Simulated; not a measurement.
# Neighbours in GeSe, shell by shell

GeSe (space group P6₃mc, No. 186); a = 3.759 Å and c = 7.640 Å. This is the relaxed structure, by PBEsol.

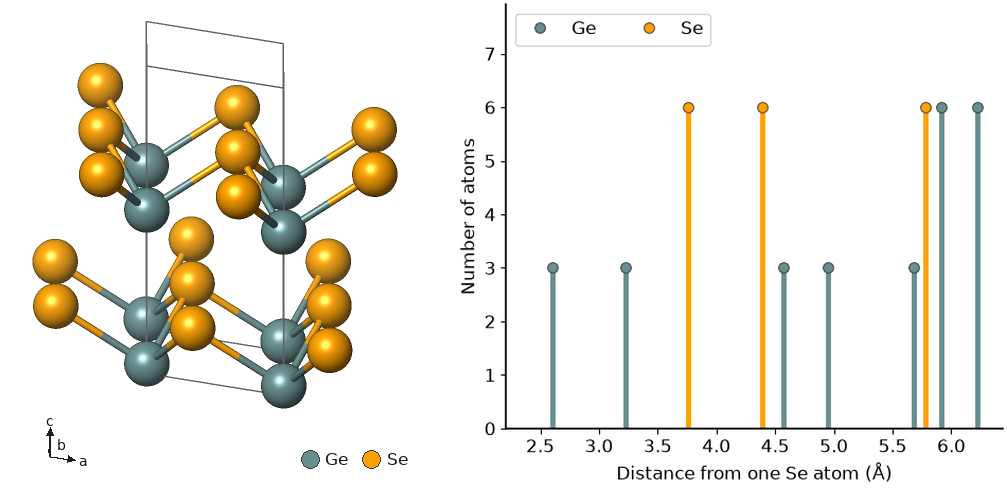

Counting outward from one Se, the atoms come in shells: 3 Ge at 2.60 Å, 3 Ge at 3.23 Å, 6 Se at 3.76 Å and 6 Se at 4.39 Å. A pair distribution function has its peaks at these distances, each broadened by the atoms' motion. The nearest other Se atoms lie 3.76 Å away, 1.45 times as far as the first shell.

| distance (Å) | element | atoms |
| --- | --- | --- |
| 2.601 | Ge | 3 |
| 3.226 | Ge | 3 |
| 3.759 | Se | 6 |
| 4.393 | Se | 6 |
| 4.571 | Ge | 3 |
| 4.953 | Ge | 3 |
| 5.684 | Ge | 3 |
| 5.782 | Se | 6 |
| 5.918 | Ge | 6 |
| 6.218 | Ge | 6 |

Cost of the run (cell relaxation, PBEsol, GeSe, 4 atoms, k-mesh 15×15×6, cutoff 420 eV): 35 s of wall time on 4 threads of Arm Neoverse V1, shared host.
